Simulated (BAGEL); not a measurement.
**triplet C2H3P: levels of theory compared**

We compute a comparison of 4 runs (UHF/STO-3G, ROHF/6-31G*, ROHF/aug-cc-pVDZ, UHF/aug-cc-pVDZ) of triplet C2H3P. 

The calculation is run with BAGEL 1.2.2.

**1. The system as given**

The species is C2H3P (6 atoms), meant as a triplet with charge 0. As SMILES of the parent species, `C1=CP1`. Geometry: relaxed at GFN2-xTB. That shape belongs to the parent species and isn't relaxed for this state.

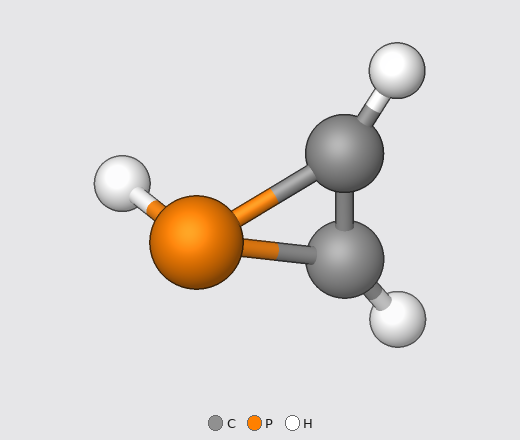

Viewed from a chosen angle; carbon grey, phosphorus orange, hydrogen white.

**2. A single-point energy at UHF/STO-3G (density fitting with qzvpp-jkfit) (run 1)**

File calc.json:

```json
{ "bagel": [

{
  "title": "molecule",
  "basis": "sto-3g",
  "df_basis": "qzvpp-jkfit",
  "angstrom": true,
  "geometry": [
    { "atom": "C", "xyz": [   -0.603620,   -0.486470,   -0.205780 ] },
    { "atom": "C", "xyz": [    0.359900,    0.263320,   -0.666110 ] },
    { "atom": "P", "xyz": [    0.787230,   -0.401010,    0.995240 ] },
    { "atom": "H", "xyz": [   -1.559280,   -0.915650,   -0.406320 ] },
    { "atom": "H", "xyz": [    0.708250,    0.847980,   -1.487300 ] },
    { "atom": "H", "xyz": [    0.307520,    0.691820,    1.770270 ] }
  ]
},
{ "title": "uhf", "nopen": 2 },
{ "title": "print", "file": "orbitals.molden", "orbitals": true }

]}
```

Started as:

```console
$ BAGEL_NUM_THREADS=1 BAGEL calc.json > calc.out
```

Output:

```text
* using 1 threads per process

  ===============================================================
  ===============================================================

  *** Geometry ***

  { "atom" : "C", "xyz" : [     -1.140676,     -0.919295,     -0.388868 ] },
  { "atom" : "C", "xyz" : [      0.680112,      0.497603,     -1.258765 ] },
  { "atom" : "P", "xyz" : [      1.487649,     -0.757799,      1.880731 ] },
  { "atom" : "H", "xyz" : [     -2.946612,     -1.730328,     -0.767834 ] },
  { "atom" : "H", "xyz" : [      1.338399,      1.602450,     -2.810590 ] },
  { "atom" : "H", "xyz" : [      0.581129,      1.307350,      3.345325 ] },

  Number of auxiliary basis functions:      332

  Since a DF basis is specified, we compute 2- and 3-index integrals:
    o Being stored without compression. Storage requirement is 0.001 GB

  Number of basis functions:       22
  Number of electrons      :       30

    * METHOD: MOLECULE                             0.06

  *** Open-shell HF ***

  === Nuclear Repulsion ===
    89.4807621469

      * DIIS with orbital gradients will be used.

  === UHF iteration (sto-3g) ===
      0       -413.13344768          0.02602376           0.01
      1       -413.17987505          0.01566238           0.01
      2       -413.19538820          0.00713217           0.01
      3       -413.20120827          0.00424321           0.01
      4       -413.20758958          0.00169036           0.01
      5       -413.20869645          0.00097947           0.01
      6       -413.20949344          0.00063730           0.01
      7       -413.20956636          0.00022910           0.01
      8       -413.20959886          0.00006796           0.01
      9       -413.20960821          0.00001659           0.01
     10       -413.20961001          0.00000887           0.01
     11       -413.20961101          0.00000315           0.01
     12       -413.20961128          0.00000130           0.01
     13       -413.20961134          0.00000077           0.01
     14       -413.20961137          0.00000034           0.01
     15       -413.20961137          0.00000022           0.01
     16       -413.20961137          0.00000016           0.01
     17       -413.20961137          0.00000008           0.01
     18       -413.20961137          0.00000003           0.01
     19       -413.20961137          0.00000002           0.01
     20       -413.20961137          0.00000001           0.01
     21       -413.20961137          0.00000001           0.01
    * SCF iteration converged.

    * S^2 (UHF) is 2.0934

    * Permanent dipole moment:
           (    0.071368,    -0.139035,    -0.075321) a.u.

    * METHOD: UHF                                  0.27

    * METHOD: PRINT                                0.00

  ===============================================================
```

Wall time 0.48 s (1 thread of Arm Neoverse V2, shared host).

**3. A single-point energy at ROHF/6-31G(d) (density fitting with qzvpp-jkfit, spherical functions) (run 2)**

File input.json:

```json
{ "bagel" : [

{
  "title" : "molecule",
  "basis" : "6-31gs.json",
  "df_basis" : "qzvpp-jkfit",
  "angstrom" : true,
  "geometry" : [
    { "atom" : "C", "xyz" : [   -0.603620,   -0.486470,   -0.205780 ] },
    { "atom" : "C", "xyz" : [    0.359900,    0.263320,   -0.666110 ] },
    { "atom" : "P", "xyz" : [    0.787230,   -0.401010,    0.995240 ] },
    { "atom" : "H", "xyz" : [   -1.559280,   -0.915650,   -0.406320 ] },
    { "atom" : "H", "xyz" : [    0.708250,    0.847980,   -1.487300 ] },
    { "atom" : "H", "xyz" : [    0.307520,    0.691820,    1.770270 ] }
  ]
},
{
  "title" : "rohf",
  "nopen" : 2
},
{
  "title" : "print",
  "file" : "orbitals.molden",
  "orbitals" : true
}

]}
```

The basis set 6-31G* is read from a file made from the Basis Set Exchange's data (not shown).

Started as:

```console
$ BAGEL_NUM_THREADS=1 BAGEL input.json > input.out
```

Output:

```text
* using 1 threads per process

  ===============================================================
  ===============================================================

  *** Geometry ***

  { "atom" : "C", "xyz" : [     -1.140676,     -0.919295,     -0.388868 ] },
  { "atom" : "C", "xyz" : [      0.680112,      0.497603,     -1.258765 ] },
  { "atom" : "P", "xyz" : [      1.487649,     -0.757799,      1.880731 ] },
  { "atom" : "H", "xyz" : [     -2.946612,     -1.730328,     -0.767834 ] },
  { "atom" : "H", "xyz" : [      1.338399,      1.602450,     -2.810590 ] },
  { "atom" : "H", "xyz" : [      0.581129,      1.307350,      3.345325 ] },

  Number of auxiliary basis functions:      332

  Since a DF basis is specified, we compute 2- and 3-index integrals:
    o Being stored without compression. Storage requirement is 0.007 GB

  Number of basis functions:       52
  Number of electrons      :       30

    * METHOD: MOLECULE                             0.08

  *** Open-shell HF ***

  === Nuclear Repulsion ===
    89.4807621469

      * DIIS with orbital gradients will be used.

  === ROHF iteration (6-31gs.json) ===
      0       -417.82148364          0.04268125           0.03
      1       -417.89075277          0.03236072           0.03
      2       -417.92168159          0.02363742           0.03
      3       -417.95793011          0.00384702           0.03
      4       -417.96374312          0.00261805           0.03
      5       -417.96839355          0.00112047           0.03
      6       -417.96956932          0.00060660           0.03
      7       -417.96974260          0.00038746           0.03
      8       -417.96980476          0.00016131           0.03
      9       -417.96987149          0.00008667           0.03
     10       -417.96986126          0.00003187           0.03
     11       -417.96987038          0.00002151           0.03
     12       -417.96987000          0.00001338           0.03
     13       -417.96986984          0.00000752           0.03
     14       -417.96986994          0.00000281           0.03
     15       -417.96987058          0.00000161           0.03
     16       -417.96987066          0.00000087           0.03
     17       -417.96987063          0.00000044           0.03
     18       -417.96987056          0.00000023           0.03
     19       -417.96987054          0.00000013           0.03
     20       -417.96987053          0.00000008           0.03
     21       -417.96987053          0.00000005           0.03
     22       -417.96987053          0.00000003           0.03
     23       -417.96987053          0.00000002           0.03
     24       -417.96987053          0.00000001           0.03
     25       -417.96987053          0.00000001           0.03
    * SCF iteration converged.

    * S^2 (ROHF) is 2.0000

    * Permanent dipole moment:
           (    0.266254,    -0.245091,     0.160729) a.u.

    * METHOD: ROHF                                 0.87

    * METHOD: PRINT                                0.00

  ===============================================================
```

Wall time 1.1 s (1 thread of Arm Neoverse V2, shared host).

Run 3 isn't shown in full; the table further down has it.

**4. A single-point energy at UHF/aug-cc-pVDZ (density fitting with qzvpp-jkfit) (run 4)**

File input.json:

```json
{ "bagel": [

{
  "title": "molecule",
  "basis": "aug-cc-pvdz.json",
  "df_basis": "qzvpp-jkfit",
  "angstrom": true,
  "geometry": [
    { "atom": "C", "xyz": [   -0.603620,   -0.486470,   -0.205780 ] },
    { "atom": "C", "xyz": [    0.359900,    0.263320,   -0.666110 ] },
    { "atom": "P", "xyz": [    0.787230,   -0.401010,    0.995240 ] },
    { "atom": "H", "xyz": [   -1.559280,   -0.915650,   -0.406320 ] },
    { "atom": "H", "xyz": [    0.708250,    0.847980,   -1.487300 ] },
    { "atom": "H", "xyz": [    0.307520,    0.691820,    1.770270 ] }
  ]
},
{
  "title": "uhf",
  "nopen": 2
},
{
  "title": "print",
  "file": "orbitals.molden",
  "orbitals": true
}

]}
```

The basis set aug-cc-pVDZ is read from a file made from the Basis Set Exchange's data (not shown).

Started as:

```console
$ BAGEL_NUM_THREADS=1 BAGEL input.json > input.out
```

Output:

```text
* using 1 threads per process

  ===============================================================
  ===============================================================

  *** Geometry ***

  { "atom" : "C", "xyz" : [     -1.140676,     -0.919295,     -0.388868 ] },
  { "atom" : "C", "xyz" : [      0.680112,      0.497603,     -1.258765 ] },
  { "atom" : "P", "xyz" : [      1.487649,     -0.757799,      1.880731 ] },
  { "atom" : "H", "xyz" : [     -2.946612,     -1.730328,     -0.767834 ] },
  { "atom" : "H", "xyz" : [      1.338399,      1.602450,     -2.810590 ] },
  { "atom" : "H", "xyz" : [      0.581129,      1.307350,      3.345325 ] },

  Number of auxiliary basis functions:      332

  Since a DF basis is specified, we compute 2- and 3-index integrals:
    o Being stored without compression. Storage requirement is 0.027 GB

  Number of basis functions:      100
  Number of electrons      :       30

    * METHOD: MOLECULE                             0.11

  *** Open-shell HF ***

  === Nuclear Repulsion ===
    89.4807621469

      * DIIS with orbital gradients will be used.

  === UHF iteration (aug-cc-pvdz.json) ===
      0       -417.60664093          0.05207315           0.07
      1       -417.66729250          0.05789687           0.07
      2       -417.74271673          0.04641924           0.07
      3       -417.99782811          0.00402603           0.07
      4       -418.00500356          0.00196184           0.07
      5       -418.00848925          0.00153350           0.08
      6       -418.01247493          0.00074832           0.07
      7       -418.01327993          0.00046279           0.07
      8       -418.01366918          0.00028417           0.08
      9       -418.01385307          0.00015541           0.08
     10       -418.01388302          0.00010513           0.09
     11       -418.01390440          0.00003932           0.08
     12       -418.01390683          0.00001840           0.08
     13       -418.01390750          0.00001012           0.08
     14       -418.01390770          0.00000493           0.08
     15       -418.01390775          0.00000289           0.08
     16       -418.01390776          0.00000139           0.08
     17       -418.01390777          0.00000080           0.08
     18       -418.01390777          0.00000029           0.08
     19       -418.01390777          0.00000020           0.07
     20       -418.01390777          0.00000011           0.08
     21       -418.01390777          0.00000004           0.08
     22       -418.01390777          0.00000002           0.08
     23       -418.01390777          0.00000001           0.08
     24       -418.01390777          0.00000001           0.07
    * SCF iteration converged.

    * S^2 (UHF) is 2.0551

    * Permanent dipole moment:
           (    0.229393,    -0.227044,     0.112785) a.u.

    * METHOD: UHF                                  2.01

    * METHOD: PRINT                                0.02

  ===============================================================
```

Run time: 2.3 s. Hardware: 1 thread of Arm Neoverse V2, shared host; peak memory 0.095 GiB.

**5. The series**

| run | level | energy (Eh) | dipole moment (D) | ⟨S²⟩ | wall time |
| --- | --- | --- | --- | --- | --- |
| 1 | UHF/STO-3G (density fitting with qzvpp-jkfit) | -413.209611 | 0.44 | 2.093 | 0.48 s |
| 2 | ROHF/6-31G* (density fitting with qzvpp-jkfit, spherical functions) | -417.969871 | 1.01 | 2.000 | 1.1 s |
| 3 | ROHF/aug-cc-pVDZ (density fitting with qzvpp-jkfit) | -418.003314 | 0.90 | 2.000 | 2.4 s |
| 4 | UHF/aug-cc-pVDZ (density fitting with qzvpp-jkfit) | -418.013908 | 0.87 | 2.055 | 2.3 s |

**6. Results**

| quantity | value |
| --- | --- |
| run 4: total energy | -418.01391 Eh |
| run 4: dipole moment | 0.87 D |
| run 4: ⟨S²⟩ | 2.055 |

**Reading.** The dipole moment (its size) runs from 0.44 D (UHF/STO-3G) to 1.01 D (ROHF/6-31G*). The two ends differ in method and basis. In run 1 the basis is minimal, so the values are rough. All runs together took 6.3 s, the longest 2.4 s.
